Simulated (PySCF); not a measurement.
```xyz
19

Al   -0.0876    0.3575   -2.0601
O     0.6197   -0.1484   -0.3741
C     0.2531   -1.3955    0.2541
C    -1.2430   -1.5718    0.3389
C     1.1692    0.9055    0.4427
C     0.1187    1.5910    1.2803
H     0.7317   -1.4033    1.2449
H     0.7101   -2.1853   -0.3586
H    -1.7234   -0.7522    0.8904
H    -1.6757   -1.6258   -0.6699
H    -1.4668   -2.5186    0.8529
H     1.9780    0.4629    1.0452
H     1.6244    1.5924   -0.2849
H    -0.2959    0.9239    2.0507
H     0.5656    2.4566    1.7910
H    -0.7001    1.9446    0.6368
F     1.1623    1.2948   -2.6472
F    -1.4538    1.2190   -1.6283
F    -0.3492   -1.1539   -2.7203
```

Geometry: PBE0-D3(BJ)/def2-SVP.

The calculation used PBE0/pcSseg-1 Al:pcSseg-2, SCF density, gas phase, non-relativistic (PySCF 2.14.0).

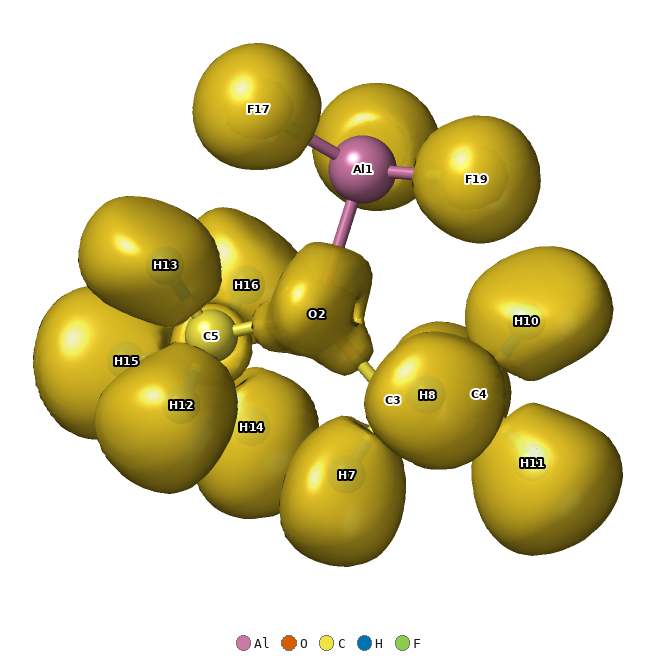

C₄H₁₀AlF₃O (Al(OEt2)F3). Isosurface of the electron localisation function at 0.75 (yellow), seen at a tilt. Only the valence region is drawn (cores and ρ < 0.01 e/Å³ removed).

### Where are the electrons localised?

The ELF exceeds this value in two regions between bonded C–C atoms (shared pairs), ten regions around hydrogen nuclei, one region on O in which the atom's valence shell and bonds are merged and three regions wrapped around F (the valence shell of each). Along the contacts the grid gives the following. C–O (1.44 Å): the ELF peaks at about 0.90 between the atoms, as expected for a polar covalent bond. C–C (1.51 Å): the ELF peaks at about 0.95 between the atoms, as expected for localised, covalent bonding.

Run time: the PBE0/pcSseg-1 Al:pcSseg-2 NMR shielding run behind this (19 atoms in its input) needed 29 s of wall time on 2 threads of Intel Xeon 6975P-C, with a peak memory of 2 GiB. The host was shared with other jobs.
